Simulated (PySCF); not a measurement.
# CHF3, SMILES `FC(F)F`: electronic structure

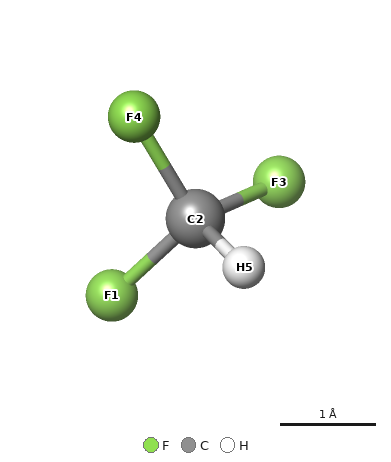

The molecule, with its atoms numbered as below. No frequency check shows the geometry to be a minimum.

Coordinates in Å:

```
F1       0.0107   -1.2435    0.1283
C2      -0.0001   -0.0000   -0.3371
F3      -1.0822    0.6125    0.1283
F4       1.0716    0.6310    0.1282
H5      -0.0008    0.0000   -1.4409
```

## 1. Bonding charge

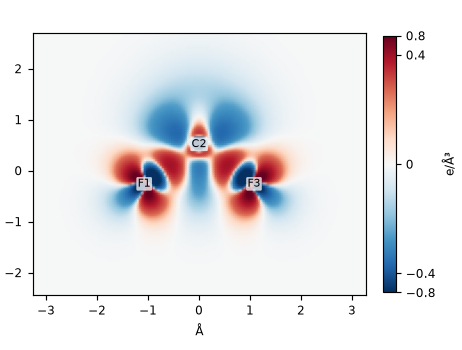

Deformation density (molecule less spherical, spin-averaged free atoms) in the plane of F1, C2 and F3; colour scale in e/Å³, logarithmic beyond ±0.1; red: gain, blue: loss.

PySCF calculation, PBE0/def2-TZVP, gas phase; geometry: GFN2-xTB.

**Describe the bonding that the map shows.**

C2–F3 and F1–C2: +0.15 e/Å³ at the bond critical point (bond length 1.33 Å, Mayer order 1.1). In all, 1.1 electrons gather in the regions of gain relative to the promolecule.

**Where do the Hirshfeld charges lie?**

The highest Hirshfeld charge is on C2 (+0.22 e), the lowest on F1, F3 and F4 (−0.10 e).

```csv
atom,charge (e)
F1,−0.10
C2,+0.22
F3,−0.10
F4,−0.10
H5,+0.06
```

## 2. Bond critical points

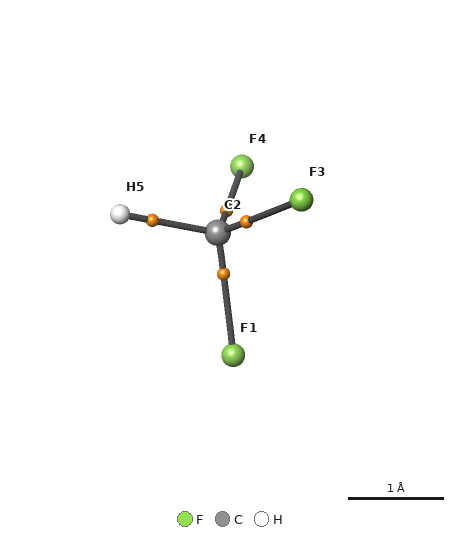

Molecular graph of the electron density (QTAIM): bond paths, bond critical points (orange), ring points (yellow, if any); weak paths are dashed.

**How many critical points of each kind are there, and does the count close?**

5 nuclei, 4 bond, 0 ring and 0 cage critical points: 5 − 4 + 0 − 0 = 1, as the Poincaré–Hopf relation requires.

**Give the properties at the bond critical points.**

| bond | length (Å) | ρ (a.u.) | ∇²ρ (a.u.) | ε | H (a.u.) |
| --- | --- | --- | --- | --- | --- |
| C2–H5 | 1.104 | 0.297 | −1.12 | 0.00 | −0.302 |
| C2–F3 (3 alike) | 1.328 | 0.292 | −0.38 | 0.13 | −0.466 |

**What kind of interaction is C2–H5?**

Shared-shell (covalent): ρ = 0.297, ∇²ρ = −1.12, H = −0.302 a.u.

## 3. Local ionisation energy

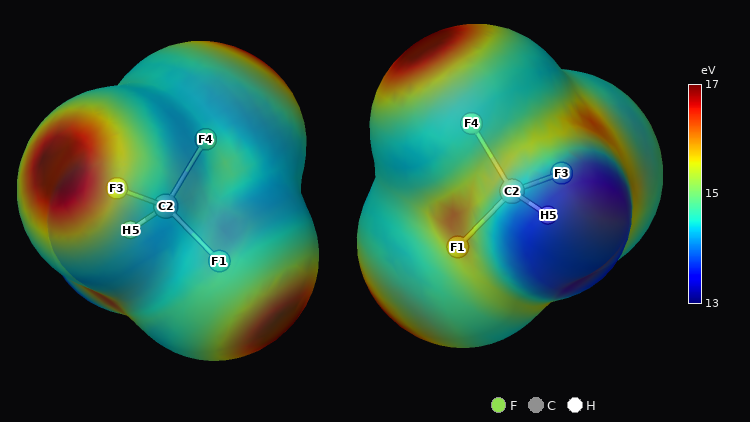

Average local ionisation energy on the surface of electron density 0.001 a.u. (back view left, front view right).

**Locate the minima of the map.**

The lowest value is 13.1 eV, 1.3 Å from H5. Further minima include 14.1 eV, 1.7 Å from F1, and at like points elsewhere; 14.4 eV, 1.7 Å from F4, and at like points elsewhere. For comparison, the highest occupied orbital lies at −11.3 eV.

## 4. In an electric field

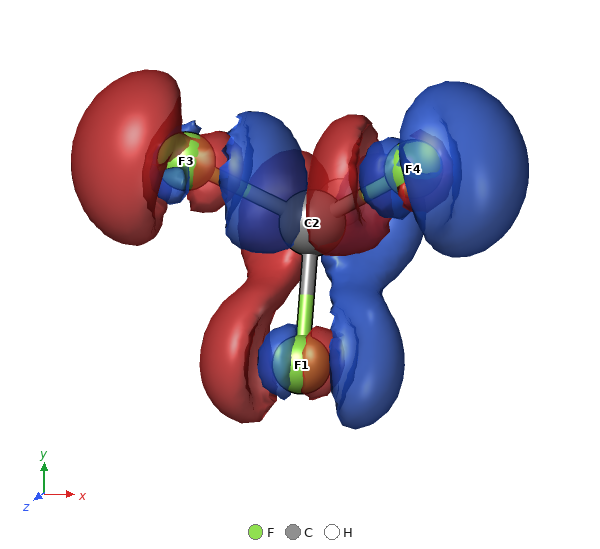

Change of the electron density in a uniform field of 0.21 V/Å, surfaces at ±0.0015 e/Å³ (red: gain, blue: loss).

Computed with PySCF, PBE0/def2-TZVP, geometry: GFN2-xTB. A basis without diffuse functions makes polarisabilities too small.

**Along which Cartesian direction does the field point?**

Along +x: electrons gather on the −x side, against the field.

**What dipole is induced, and what polarisability does it imply?**

The induced dipole is 0.17 D (along the field); α along this axis, from the fields in both directions, is 16 bohr³ (2.4 Å³).

**Which atoms gain and lose the most charge?**

Electrons gather most on F3 (Hirshfeld charge changes by −0.007 e) and leave F4 most (+0.007 e); 0.020 electrons are displaced in all.

## 5. Removing or adding an electron

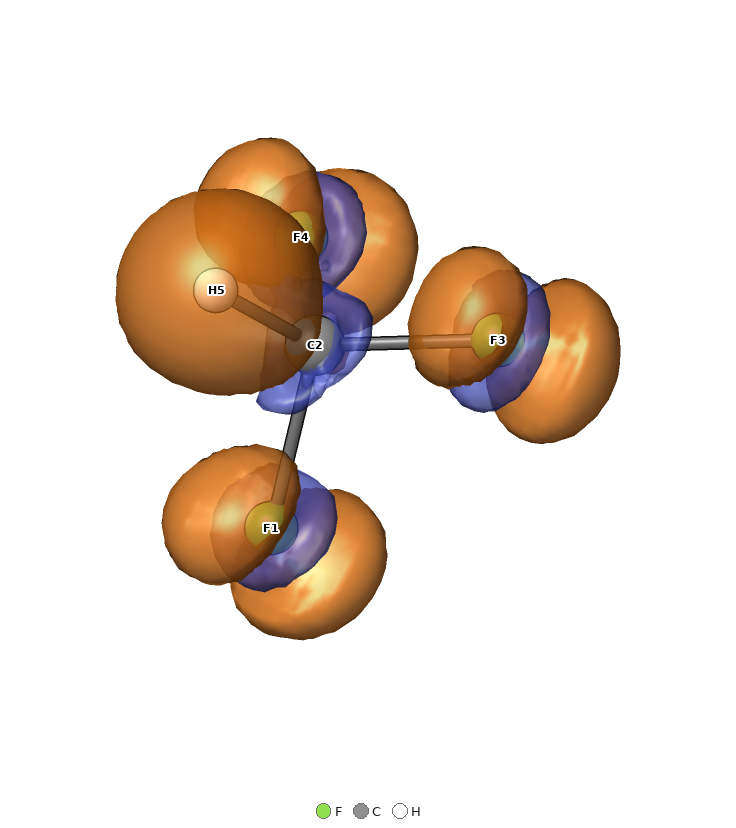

Fukui function f⁻ = ρ(N) − ρ(N−1) at fixed geometry, surfaces at ±0.05 e/Å³ (orange positive, blue negative).

**On which atoms does the density change most on removal of an electron?**

f⁻ (Hirshfeld-condensed) is largest on F1, F3 and F4 (0.22 each), H5 (0.20) and C2 (0.15); the vertical ionisation energy is 14.29 eV (the stability of the cation's solution wasn't checked). Condensed values hint at sites of electrophilic attack but needn't mark the atom that reacts. Shares this close don't rank the sites. Orbital relaxation makes it negative in places (0.12 e in all).

Cost: 3 timed runs behind this (inputs of 5 atoms) needed 9.1 to 20 s of wall time each, on one thread of Intel Xeon Platinum 8259CL (Skylake/Cascade Lake). The hosts were shared with other jobs.
